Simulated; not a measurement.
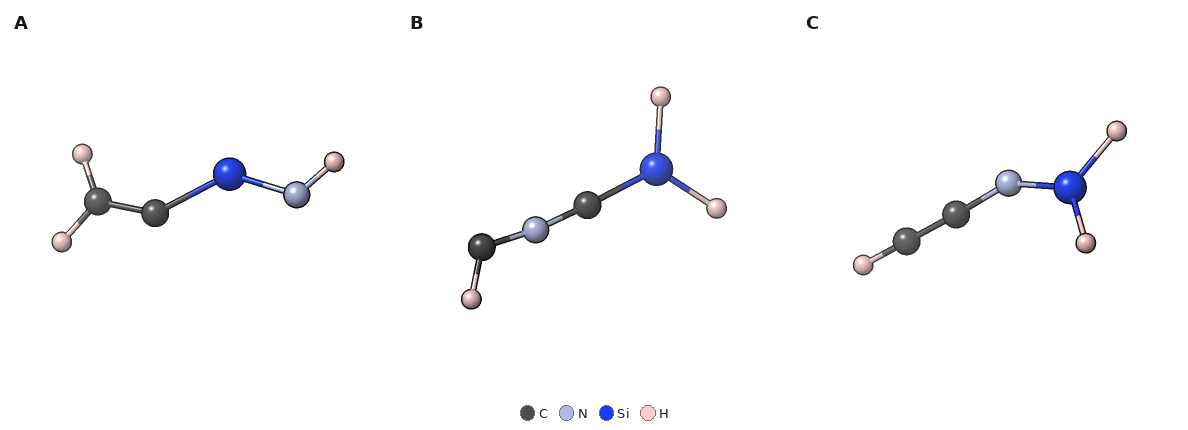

3 stationary structures of one formula. Geometries: PBE0-D4/def2-TZVP. Electronic energies: B3LYP-D4/def2-TZVPP, without zero-point energy. No frequency run is at hand to confirm each as a minimum. Each is one conformer, not always the lowest.

### Which is lowest in energy, and by how much?

C is lowest (Cs); A lies 14.2 kcal/mol above it (Cs), B lies 30.4 kcal/mol above it.

Run times: 3 timed runs behind this (B3LYP-D4/def2-TZVPP; inputs of 7 atoms) took 2.1 to 2.3 s of wall time each, on 2 threads of Arm Neoverse V2. The hosts were shared, so the times are rough. The program was a development build.
